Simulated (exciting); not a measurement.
# Si L₂,₃-edge absorption of SiO2 (Stishovite), all-electron BSE, part 2 of 3

How far do the exchange and direct terms reshape the Si L₂,₃ edge of SiO2 (Stishovite)?

exciting sodium; X-ray absorption, core-level Bethe-Salpeter equation, exchange and statically screened direct term, Tamm-Dancoff, all-electron LAPW+lo PBE.

So far. Step 3 (A richer basis for the empty states): Against the first ground state the total energy moves by -7 meV an atom and the gap by 0.00 eV.

**4. Screening, kernels and BSE for Si atom 1**

The absorber has 4 O at 1.76 Å and 2 O at 1.81 Å (octahedral, site symmetry mmm).

Input file input.xml:

```
<input>
  <title>SiO2</title>
  <structure speciespath="." autormt="false" epslat="1.0e-5">
    <crystal>
      <basevect>7.8939529390 0.0000000000 0.0000000000</basevect>
      <basevect>0.0000000000 7.8939529390 0.0000000000</basevect>
      <basevect>0.0000000000 0.0000000000 5.0364980664</basevect>
    </crystal>
    <species speciesfile="Si.xml" rmt="1.868">
      <atom coord="0.5000000000 0.5000000000 0.5000000000"/>
      <atom coord="0.0000000000 0.0000000000 0.0000000000"/>
    </species>
    <species speciesfile="O.xml" rmt="1.354">
      <atom coord="0.8059000000 0.1941000000 0.5000000000"/>
      <atom coord="0.6941000000 0.6941000000 0.0000000000"/>
      <atom coord="0.1941000000 0.8059000000 0.5000000000"/>
      <atom coord="0.3059000000 0.3059000000 0.0000000000"/>
    </species>
  </structure>
  <groundstate do="skip" xctype="GGA_PBE" ngridk="4 4 6" rgkmax="7" gmaxvr="14" nempty="8" swidth="0.001" maxscl="100" epsengy="1e-5"/>
  <xs xstype="BSE" ngridk="3 3 5" ngridq="3 3 5" vkloff="0.097 0.273 0.493" rgkmax="7" nempty="22" gqmax="3" lmaxapwwf="5" lmaxemat="3" broad="0.01654" tevout="true">
    <energywindow intv="3.077 4.717" points="446"/>
    <screening screentype="full" nempty="40"/>
    <BSE xas="true" xasspecies="1" xasatom="1" xasedge="L23" bsetype="singlet" nstlxas="1 18"/>
    <qpointset>
      <qpoint>0 0 0</qpoint>
    </qpointset>
    <plan>
      <doonly task="xsgeneigvec"/>
      <doonly task="writepmatxs"/>
      <doonly task="scrgeneigvec"/>
      <doonly task="scrwritepmat"/>
      <doonly task="screen"/>
      <doonly task="scrcoulint"/>
    </plan>
  </xs>
</input>
```

Input file input.xml for the exchange start (cutoff and plan only):

```
  gqmax="2.5"
  <plan>
    <doonly task="exccoulint"/>
  </plan>
```

Input file input.xml for the last start (plan only):

```
  <plan>
    <doonly task="bse"/>
  </plan>
```

Launch:

```sh
OMP_NUM_THREADS=1 mpirun -n 2 exciting
OMP_NUM_THREADS=1 mpirun -n 2 exciting
OMP_NUM_THREADS=2 exciting
```

Numbers of over 12 decimals in the logs are rounded to 6 here.

Log:

```text
| EXCITING SODIUM started for task xsgeneigvec ( 301)                          =
One-shot GS runs for BSE calculations
One-shot GS runs for k+qmt/2 grids
Info(xsgeneigvec): Generating eigenvectors for Q-point      1
Info(xsgeneigvec): Generation of eigenvectors finished
| EXCITING SODIUM started for task writepmatxs ( 320)                          =
Info(writepmatxs): Momentum matrix elements finished
| EXCITING SODIUM started for task scrgeneigvec ( 401)                         =
One-shot GS runs for BSE calculations
One-shot GS runs for k+qmt/2 grids
Info(xsgeneigvec): Generating eigenvectors for Q-point      1
Using screening GS parameters.
Info(xsgeneigvec): Generation of eigenvectors finished
| EXCITING SODIUM started for task scrwritepmat ( 420)                         =
Info(writepmatxs): Momentum matrix elements finished
Info(scrwritepmat): Momentum matrix elements for screening finished
| EXCITING SODIUM started for task screen ( 430)                               =
Info(screenlauncher): Calculating screening for unshifted q-grid.
Info(screenlauncher): Number of q points:       9
Info(screenlauncher): lowest (partially)  unoccupied state:     17
Info(screenlauncher): highest (partially) occupied state  :     16
Info(screenlauncher): number of occupied states considered:   16
Info(screenlauncher): number of unoccupied states considered:   41
Info(screenlauncher): Starting loop over q-points
Info(screenlauncher): Screening for unshifted q-grid finished
Info(screenlauncher): Screening finished
| EXCITING SODIUM started for task scrcoulint ( 440)                           =
Info(scrcoulintlauncher): Setting up screened Coulomb interaction matrix W.
Info(scrcoulintlauncher): Using momentum transfer vectors from list :   1 to  1
Info(scrcoulintlauncher): Calculating screened Coulomb interaction matrix W
Info(scrcoulintlauncher): Momentum transfer list index: iqmt=  1
Info(scrcoulintlauncher): Momentum transfer: vqmtl=   0.000   0.000   0.000
Info(scrcoulintlauncher): Calculating RR block of W
Info(scrcoulint): Inspecting occupations...
Info(setranges_modxs): Number of non-reduced k-points:       45
Info(setranges_modxs): Number of states considered:       39
Info(setranges_modxs): Number of (partially) occupied states:       10
Info(setranges_modxs): Highest (partially) occupied states:       16
Info(setranges_modxs): Number of (partially) unoccupied states:       23
Info(setranges_modxs): Lowest (partially) unoccupied states:       17
Info(scrcoulint): Selecting transitions...
Info(select_transitions): Inspecting transitions in the  band interval:
  lowest occupied state:   5
  highest occupied state:  10
  lowest unoccupied state:  17
  highest unoccupied state:  34
  Opening gap with a scissor of:      0.000/H      0.000/eV
Info(select_transitions): Number of participating transitions:    4860
Info(scrcoulint): Size of file SCCLI will be about     0.179890 GB
Info(scrcoulint): Using q-grid
Info(scrcoulint): Number of reduced q-points:      9
Info(scrcoulint): Number of non-reduced q-points:     45
Info(scrcoulint): Calculating W(G1,G2,qr) fourier coefficients
Info(scrcoulint): Calculating W matrix elements
Info(scrcoulintlauncher): Screened coulomb interaction finished for iqmt=   1
| EXCITING SODIUM started for task exccoulint ( 441)                           =
Info(exccoulintlauncher): Setting up exchange interaction matrix V.
Info(exccoulintlauncher): Using momentum transfer vectors from list :   1 to  1
Info(exccoulintlauncher):Calculating exchange interaction matrix V
Info(exccoulintlauncher): Momentum transfer list index: iqmt=  1
Info(exccoulintlauncher): Momentum transfer: vqmtl=   0.000   0.000   0.000
Info(exccoulintlauncher): Calculating RR block of V
Info(exccoulint): Inspecting occupations...
Info(setranges_modxs): Number of non-reduced k-points:       45
Info(setranges_modxs): Number of states considered:       39
Info(setranges_modxs): Number of (partially) occupied states:       10
Info(setranges_modxs): Highest (partially) occupied states:       16
Info(setranges_modxs): Number of (partially) unoccupied states:       23
Info(setranges_modxs): Lowest (partially) unoccupied states:       17
Info(exccoulint): Selecting transitions...
Info(select_transitions): Inspecting transitions in the  band interval:
  lowest occupied state:   5
  highest occupied state:  10
  lowest unoccupied state:  17
  highest unoccupied state:  34
  Opening gap with a scissor of:      0.000/H      0.000/eV
Info(select_transitions): Number of participating transitions:    4860
Info(exccoulint): Size of file EXCLI will be about     0.179890 GB
Info(exccoulint): Generating plane wave matrix elements for momentum transfer iqmt=   1
  Timing (in seconds)	   :     527.708
Info(exccoulint): Generating V matrix elements
Info(exccoulint): Zeroing Coulomb potential at G+qmt index:  1
Info(exccoulintlauncher): Exchange interaction finished for iqmt=   1
| EXCITING SODIUM started for task bse ( 445)                                  =
Info(bselauncher): Init time:    0.421539
Info(bselauncher): Setting up and diagonalizing BSE Hamiltonian.
Info(bselauncher): Using momentum transfer vectors from list :   1 to  1
Info(bselauncher): Distributing qmt-points over   1 processes.
Info(bselauncher): BSE type: singlet
Info(bselauncher): Momentum transfer list index: iqmt=  1
Info(bselauncher): Momentum transfer: vqmtl=   0.000   0.000   0.000
Info(bse): Inspecting occupations...
Info(setranges_modxs): Number of non-reduced k-points:       45
Info(setranges_modxs): Number of states considered:       39
Info(setranges_modxs): Number of (partially) occupied states:       10
Info(setranges_modxs): Highest (partially) occupied states:       16
Info(setranges_modxs): Number of (partially) unoccupied states:       23
Info(setranges_modxs): Lowest (partially) unoccupied states:       17
Info(select_transitions): Inspecting transitions in the  band interval:
  lowest occupied state:   5
  highest occupied state:  10
  lowest unoccupied state:  17
  highest unoccupied state:  34
  Opening gap with a scissor of:      0.000/H      0.000/eV
Info(select_transitions): Number of participating transitions:    4860
Info(bse): Selecting transitions...
Info(bse):bsegap (eV):    96.323158
Info(bse): Assembling BSE matrix
  RR/RA blocks of global BSE-Hamiltonian:
  Size of the Hamiltonian:    4860
  Number of k-points:      45
  Distributing matrix to   1 processes
  Local matrix shape   4860 x  4860
Info(bse): max local RAM needed for BSE matrices ~     0.351959 GB
Info(setup_bse_block): Setting up RR part of hamiltonian
Info(setup_bse_block): Singlet spin state
Info(bse): Diagonalizing RR Hamiltonian (TDA)
Info(bse): Invoking Lapack routine ZHEEVR
      4860 eigen solutions found in the interval:
         i1=       1 i2=    4860
Info(bse): Writing excition energies and oscillator strengths to text file.
Info(makespectrum_dist): Making spectrum using formula for coupling with time reversed AR basis.
Info(makespectrum_dist): Using formalism for vanishing momentum transfer.
Info(writederived): Writing quantities derived from the macroscopic dielectric function.
Info(bselauncher): Spectrum finished for iqmt=  1
Info(bselauncher): All done for BSE type singlet
```

It took 19 min on 2 MPI ranks of Arm Neoverse V1, shared host.

Wall time by task: xsgeneigvec 29 s, writepmatxs 8.4 s, scrgeneigvec 28 s, scrwritepmat 5.6 s, screen 2.7 min, scrcoulint 4.5 min, exccoulint 8.8 min, bse 1.7 min.

The Si L₂,₃ spectrum of Si atom 1 (energy from the Kohn–Sham onset, core level to the lowest empty state found on the meshes used, 95.72 eV; the ground-state mesh sets it, and the shifted mesh has its lowest transition 0.61 eV above it; Im ε scaled to the maximum of the singlet run; cut below the end of the band set):

```csv
E (eV),isotropic,ε ⊥ c,ε ∥ c
-7.0,0.02,0.02,0.02
-6.0,0.03,0.03,0.03
-5.0,0.06,0.06,0.05
-4.0,0.17,0.19,0.13
-3.0,0.96,1.07,0.73
-2.0,0.48,0.52,0.39
-1.0,0.13,0.13,0.12
0.0,0.15,0.13,0.18
1.0,0.24,0.18,0.34
2.0,0.20,0.18,0.26
3.0,0.27,0.26,0.29
4.0,0.61,0.61,0.61
5.0,0.74,0.79,0.65
6.0,0.52,0.53,0.50
7.0,0.42,0.44,0.37
8.0,0.32,0.33,0.30
9.0,0.31,0.32,0.30
10.0,0.28,0.28,0.29
11.0,0.34,0.33,0.36
12.0,0.32,0.30,0.36
13.0,0.24,0.23,0.26
14.0,0.23,0.23,0.24
```

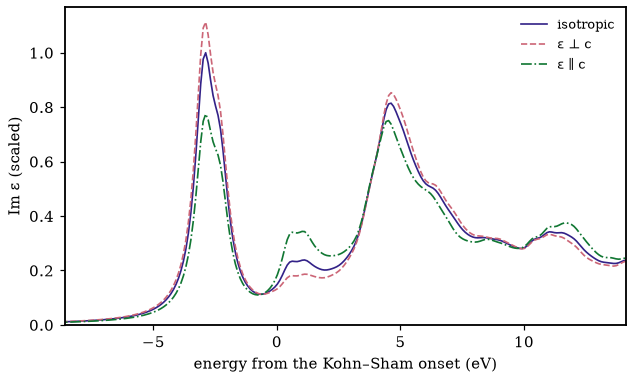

The Si L₂,₃ edge of Si atom 1.

Maxima (height): -2.9 eV (1.00), 1.1 eV (0.24), 4.6 eV (0.81) and 11.0 eV (0.34).

The Hamiltonian has 4860 rows. The lowest groups of eigenvalues and the brightest ones, on the scale above (the program counts from the shifted mesh's onset, 0.61 eV higher). Core spinors bring spin-forbidden partners, so dark means forbidden by spin or by symmetry, and the shifted mesh splits states that symmetry would keep together:

```csv
energy (eV),states within 10 meV,relative strength
-2.971,2,0.55
-2.941,1,0.50
-2.928,1,0.86
-2.310,2,1.00
-0.213,4,0.034
-0.156,4,0.0011
0.496,2,0.13
4.371,5,0.15
4.498,6,0.12
```

**5. Independent particles**

Changes to input.xml since step 4:

```diff
@@ -23,3 +23,3 @@
     <screening screentype="full" nempty="40"/>
-    <BSE xas="true" xasspecies="1" xasatom="1" xasedge="L23" bsetype="singlet" nstlxas="1 18"/>
+    <BSE xas="true" xasspecies="1" xasatom="1" xasedge="L23" bsetype="IP" nstlxas="1 18"/>
     <qpointset>
@@ -28,8 +28,3 @@
     <plan>
-      <doonly task="xsgeneigvec"/>
-      <doonly task="writepmatxs"/>
-      <doonly task="scrgeneigvec"/>
-      <doonly task="scrwritepmat"/>
-      <doonly task="screen"/>
-      <doonly task="scrcoulint"/>
+      <doonly task="bse"/>
     </plan>
```

Launch:

```sh
OMP_NUM_THREADS=2 exciting
```

Log:

```text
| EXCITING SODIUM started for task bse ( 445)                                  =
Info(bselauncher): Init time:    0.423220
Info(bselauncher): Setting up and diagonalizing BSE Hamiltonian.
Info(bselauncher): Using momentum transfer vectors from list :   1 to  1
Info(bselauncher): Distributing qmt-points over   1 processes.
Info(bselauncher): BSE type: IP
Info(bselauncher): Momentum transfer list index: iqmt=  1
Info(bselauncher): Momentum transfer: vqmtl=   0.000   0.000   0.000
Info(bse): Inspecting occupations...
Info(setranges_modxs): Number of non-reduced k-points:       45
[...]
highest unoccupied state:  34
  Opening gap with a scissor of:      0.000/H      0.000/eV
Info(select_transitions): Number of participating transitions:    4860
Info(bse): Selecting transitions...
Info(bse):bsegap (eV):    96.323158
Info(bse): IP requested, nothing much to do
Info(bse): Writing excition energies and oscillator strengths to text file.
Info(makespectrum_dist): Making spectrum using formula for coupling with time reversed AR basis.
Info(makespectrum_dist): Using formalism for vanishing momentum transfer.
Info(writederived): Writing quantities derived from the macroscopic dielectric function.
Info(bselauncher): Spectrum finished for iqmt=  1
Info(bselauncher): All done for BSE type IP
```

Wall time 1.5 s (2 threads).

Maxima (height): 2.5 eV (0.61), 8.4 eV (0.52), 9.9 eV (0.49) and 13.2 eV (0.48). The spectrum differs from the singlet run by 74 % r.m.s. Moving the earlier curve by +5.3 eV leaves 39 %. The highest maximum lies at 2.5 eV (0.61), against -2.9 eV (1.00).

**6. Exchange alone**

Changes to input.xml since step 5:

```diff
@@ -23,3 +23,3 @@
     <screening screentype="full" nempty="40"/>
-    <BSE xas="true" xasspecies="1" xasatom="1" xasedge="L23" bsetype="IP" nstlxas="1 18"/>
+    <BSE xas="true" xasspecies="1" xasatom="1" xasedge="L23" bsetype="RPA" nstlxas="1 18"/>
     <qpointset>
```

Launch:

```sh
OMP_NUM_THREADS=2 exciting
```

Log:

```text
| EXCITING SODIUM started for task bse ( 445)                                  =
Info(bselauncher): Init time:    0.423193
Info(bselauncher): Setting up and diagonalizing BSE Hamiltonian.
Info(bselauncher): Using momentum transfer vectors from list :   1 to  1
Info(bselauncher): Distributing qmt-points over   1 processes.
Info(bselauncher): BSE type: RPA
Info(bselauncher): Momentum transfer list index: iqmt=  1
Info(bselauncher): Momentum transfer: vqmtl=   0.000   0.000   0.000
Info(bse): Inspecting occupations...
Info(setranges_modxs): Number of non-reduced k-points:       45
[...]
Info(setup_bse_block): Setting up RR part of hamiltonian
Info(setup_bse_block): Using RPA approximation
Info(bse): Diagonalizing RR Hamiltonian (TDA)
Info(bse): Invoking Lapack routine ZHEEVR
      4860 eigen solutions found in the interval:
         i1=       1 i2=    4860
Info(bse): Writing excition energies and oscillator strengths to text file.
Info(makespectrum_dist): Making spectrum using formula for coupling with time reversed AR basis.
Info(makespectrum_dist): Using formalism for vanishing momentum transfer.
Info(writederived): Writing quantities derived from the macroscopic dielectric function.
Info(bselauncher): Spectrum finished for iqmt=  1
Info(bselauncher): All done for BSE type RPA
```

Run time: 1.7 min. Hardware: 2 threads.

Maxima (height): 2.6 eV (0.58), 8.5 eV (0.50), 10.0 eV (0.49) and 13.6 eV (0.49). Against the independent-particle run the r.m.s. difference is 4 %. The highest maximum lies at 2.6 eV (0.58), against 2.5 eV (0.61).

**7. A changed run**

In this try the input is made faulty on purpose, to show what that does.

Changes to input.xml since step 6:

```diff
@@ -22,4 +22,4 @@
     <energywindow intv="3.077 4.717" points="446"/>
-    <screening screentype="full" nempty="40"/>
-    <BSE xas="true" xasspecies="1" xasatom="1" xasedge="L23" bsetype="RPA" nstlxas="1 18"/>
+    <screening screentype="full" nempty="8"/>
+    <BSE xas="true" xasspecies="1" xasatom="1" xasedge="L23" bsetype="singlet" nstlxas="1 18"/>
     <qpointset>
@@ -28,3 +28,6 @@
     <plan>
-      <doonly task="bse"/>
+      <doonly task="scrgeneigvec"/>
+      <doonly task="scrwritepmat"/>
+      <doonly task="screen"/>
+      <doonly task="scrcoulint"/>
     </plan>
```

Input file input.xml for the last start (plan only):

```
  <plan>
    <doonly task="bse"/>
  </plan>
```

Launch:

```sh
OMP_NUM_THREADS=1 mpirun -n 2 exciting
OMP_NUM_THREADS=2 exciting
```

Log:

```text
| EXCITING SODIUM started for task scrgeneigvec ( 401)                         =
One-shot GS runs for BSE calculations
One-shot GS runs for k+qmt/2 grids
Info(xsgeneigvec): Generating eigenvectors for Q-point      1
Using screening GS parameters.
Info(xsgeneigvec): Generation of eigenvectors finished
| EXCITING SODIUM started for task scrwritepmat ( 420)                         =
Info(writepmatxs): Momentum matrix elements finished
Info(scrwritepmat): Momentum matrix elements for screening finished
| EXCITING SODIUM started for task screen ( 430)                               =
[...]
Info(setup_bse_block): Setting up RR part of hamiltonian
Info(setup_bse_block): Singlet spin state
Info(bse): Diagonalizing RR Hamiltonian (TDA)
Info(bse): Invoking Lapack routine ZHEEVR
      4860 eigen solutions found in the interval:
         i1=       1 i2=    4860
Info(bse): Writing excition energies and oscillator strengths to text file.
Info(makespectrum_dist): Making spectrum using formula for coupling with time reversed AR basis.
Info(makespectrum_dist): Using formalism for vanishing momentum transfer.
Info(writederived): Writing quantities derived from the macroscopic dielectric function.
Info(bselauncher): Spectrum finished for iqmt=  1
Info(bselauncher): All done for BSE type singlet
```

It took 8 min on 2 MPI ranks.

Wall time by task: scrgeneigvec 26 s, scrwritepmat 4.2 s, screen 70 s, scrcoulint 4.6 min, bse 1.8 min.

The input has a fault: far too few empty states in the screening. Against the singlet run the r.m.s. difference is 55 %. Moving the earlier curve by -0.9 eV leaves 13 %. The highest maximum lies at -3.9 eV (1.03), against -2.9 eV (1.00). The first bright state moves from -2.97 to -3.94 eV. Too few states underscreen, so the attraction is too strong.

```csv
E (eV),first run,this run
-7.0,0.02,0.03
-6.0,0.03,0.06
-5.0,0.06,0.16
-4.0,0.17,0.96
-3.0,0.96,0.52
-2.0,0.48,0.12
-1.0,0.13,0.09
0.0,0.15,0.23
1.0,0.24,0.28
2.0,0.20,0.26
3.0,0.27,0.46
4.0,0.61,0.88
5.0,0.74,0.59
6.0,0.52,0.43
7.0,0.42,0.33
8.0,0.32,0.28
9.0,0.31,0.27
10.0,0.28,0.27
11.0,0.34,0.31
12.0,0.32,0.26
13.0,0.24,0.20
14.0,0.23,0.21
```

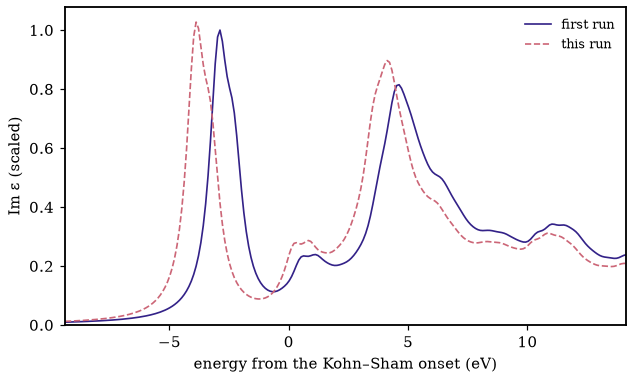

This run beside the first singlet run.

(Part 2 of 3 ends here.)

[Banner, clock and machine lines of the logs are left out without a mark of their own.]

[Logs are printed without paths, hosts, clocks, repeated set-up lines and the standing remarks that a program may print on its own settings, such as how far it seeks lower states.]

[Hosts, paths, dates, database ids (printed as entryN), source tags and the programs' standing remarks are cut or masked in the printed files.]
